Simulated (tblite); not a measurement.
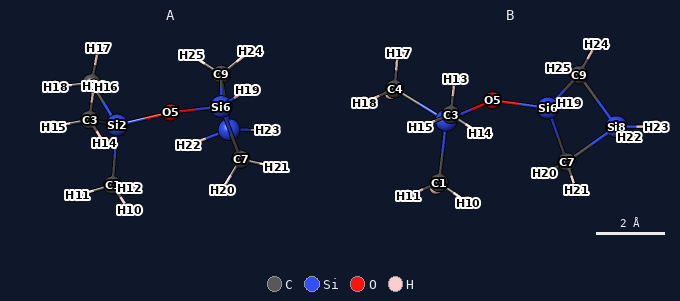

Two geometries of C5H16OSi3, drawn at one scale. One is the start of a relaxation, the other its converged end. The picture is a ball-and-stick view, seen at a tilt.

Computed with tblite 0.8.0, GFN2-xTB geometry optimisation, gas phase. 

Which one is relaxed?

Structure A is the relaxed one. The atom that moves furthest after the best rigid fit is H22 (3.01 Å). By element the largest moves are H 3.01 Å, Si 1.49 Å, O 1.33 Å, C 1.19 Å. Near-neighbour distances that change, for instance: Si6–H19 1.492 → 1.459 Å, Si2–O5 1.669 → 1.637 Å, Si8–H23 1.493 → 1.467 Å, Si2–C3 1.879 → 1.902 Å. Bond angles that change, for instance: O5–Si6–H19 111.1° → 102.6°, C7–Si6–H19 112.5° → 120.9°, C9–Si6–H19 112.9° → 120.6°. Among other motions, torsion angles change about O5–Si6 by about 125°, Si2–O5 by about 120°. After 232 geometry steps the energy has fallen by 35.1 kJ/mol.

The GFN2-xTB geometry optimisation behind this (25 atoms in its input) needed 5.5 s (wall time) on one thread of Arm Neoverse N1, with a peak memory of 0.19 GiB. The host was shared with other jobs, which can slow a run.
